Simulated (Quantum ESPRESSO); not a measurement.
# Dipole at the next field: H-SiC-H chair, 1 layer

How the rows were computed: Quantum ESPRESSO 7.5, PBEsol, GBRV ultrasoft; sawtooth field along the normal with dipole correction, ions clamped, threshold 1e-9 Ry; cell area 8.447 Å².

| field (V/Å) | dipole (e Å a cell) |
| --- | --- |
| 0 | −0.08095 |
| 0.1 | −0.06500 |
| 0.2 | −0.04901 |

**Question.** What is the dipole at 0.4 V/Å, and what electrostatic thickness 4πα/A follows from the rows?

**Fit.** The slope is (−0.04901 − (−0.08095))/0.2 = 0.1597 e Å²/V, so 4πα/A = 180.95 × 0.1597/8.447 = 3.42 Å. Linear response gives p = −0.08095 + 0.1597 × (0.4) = −0.01707 e Å; a parabola through the three rows gives −0.01691.

**Check.** p = −0.01695 e Å. The line misses by 0.2 % of the induced dipole and the parabola by 0.1 %. The response is linear over this range.

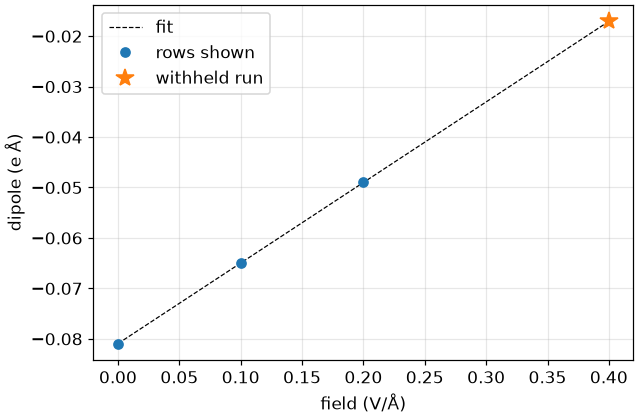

The rows shown, the fit and the withheld run.

**Limits.** Electrons alone respond; local and semilocal functionals tend to overscreen.

Measured cost of this study's runs, whether or not they are used above (Quantum ESPRESSO's pw.x, SCF, PBEsol, SiH2C, 4 atoms, k-mesh 12×12×1, cutoff 40 Ry): 4 runs, 54 to 65 s each, on 2 MPI ranks of Arm Neoverse N1, shared host.
